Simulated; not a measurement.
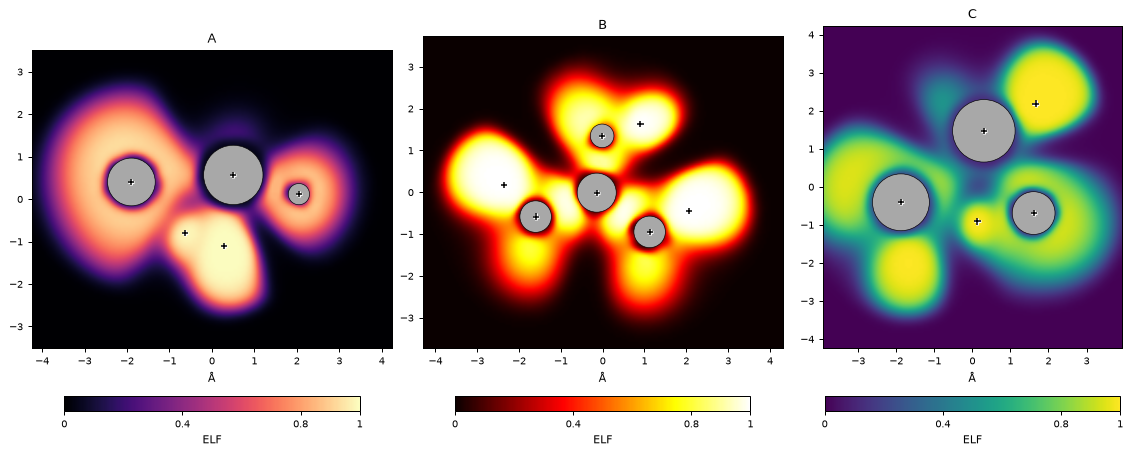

The electron localisation function of 3 systems, each on a plane through atoms (crosses mark nuclei in the plane; grey discs cover the cores).

Theory: RKS PBE0-D4/def2-TZVPP.

System 1: C$_{2}$H$_{7}$BO···CH$_{4}$, the plane of atoms B1, O6 and H16. The product side of a reaction path; geometry: PBE0-D4/def2-TZVP.

```yaml
atoms:
  - { symbol: B, position_ang: [-0.0267, -0.9462, -0.6510] }
  - { symbol: C, position_ang: [0.4619, 2.3422, 0.7141] }
  - { symbol: C, position_ang: [-1.5401, -0.8010, -0.2381] }
  - { symbol: C, position_ang: [1.0253, -1.6510, 0.2753] }
  - { symbol: H, position_ang: [1.0346, 1.8957, -0.0982] }
  - { symbol: O, position_ang: [0.4273, -0.4664, -1.8447] }
  - { symbol: H, position_ang: [-0.5969, 2.3464, 0.4557] }
  - { symbol: H, position_ang: [0.6094, 1.7625, 1.6251] }
  - { symbol: H, position_ang: [0.7991, 3.3653, 0.8783] }
  - { symbol: H, position_ang: [-2.1157, -0.1082, -0.8595] }
  - { symbol: H, position_ang: [-1.6426, -0.4883, 0.8049] }
  - { symbol: H, position_ang: [-2.0275, -1.7812, -0.3046] }
  - { symbol: H, position_ang: [0.6358, -2.5800, 0.7024] }
  - { symbol: H, position_ang: [1.9673, -1.8619, -0.2341] }
  - { symbol: H, position_ang: [1.2468, -1.0002, 1.1299] }
  - { symbol: H, position_ang: [-0.2579, -0.0276, -2.3553] }
```

System 2: AsGeH$_{7}$S, the plane of atoms Ge1, S2 and H6. A transition-state structure; geometry: PBE0-D4/def2-TZVP.

```yaml
atoms:
  - { symbol: Ge, position_ang: [-0.8108, -1.0027, 0.3956] }
  - { symbol: S, position_ang: [0.7732, 0.4851, 1.6835] }
  - { symbol: H, position_ang: [-0.5359, -1.8170, -0.8841] }
  - { symbol: H, position_ang: [-0.6244, -2.0376, 1.5427] }
  - { symbol: H, position_ang: [-2.1859, -0.3563, 0.5644] }
  - { symbol: H, position_ang: [0.4695, 1.0123, 0.3215] }
  - { symbol: As, position_ang: [-0.2663, 0.9790, -1.6245] }
  - { symbol: H, position_ang: [1.8209, -0.1733, 1.1623] }
  - { symbol: H, position_ang: [0.2027, 2.3773, -1.2163] }
  - { symbol: H, position_ang: [1.1572, 0.5333, -1.9451] }
```

System 3: F$_{2}$H$_{3}$SSi···H, the plane of atoms S2, Si1 and F3. A transition-state structure; geometry: PBE0-D4/def2-TZVP.

```xyz
8

Si   -0.5194    0.2332    0.3882
S     1.6754    0.3804   -0.5874
F    -2.0565   -0.1995    0.5902
F    -0.7178    1.7783    0.1005
H     0.0278   -0.3114    1.6374
H     0.2024   -0.4152   -1.0964
H    -0.7076   -0.7021   -1.0129
H     2.0956   -0.7636   -0.0194
```

Match each panel to its system.

Panel A is system 3, F$_{2}$H$_{3}$SSi···H: the plane holds Si, S, F and H. H6···H7 (0.96 Å): the ELF is about 1 at the midpoint. Panel B is system 1, C$_{2}$H$_{7}$BO···CH$_{4}$: the plane holds B, C, O and H. B–O (1.36 Å): the ELF peaks at about 0.90 between the atoms (a polar covalent bond). Panel C is system 2, AsGeH$_{7}$S: the plane holds Ge, S, H and As. Ge–S (2.53 Å): the ELF peaks at about 0.90 in the valence shell of S, 0.9 Å from its nucleus, and is about 0.70 at the midpoint.

Run times: 3 timed runs behind this (PBE0-D4/def2-TZVPP; inputs of 8 to 16 atoms) took 1.9 to 2.2 s of wall time each, on 4 to 8 threads of Arm Neoverse V1 or Arm Neoverse V2. Launch command of the longest: `dft run in.yaml --threads 8 --pin off --events-out ev --progress --plain --max-ram 19148MiB`. The hosts were shared, so the times are rough. The program was a development build.
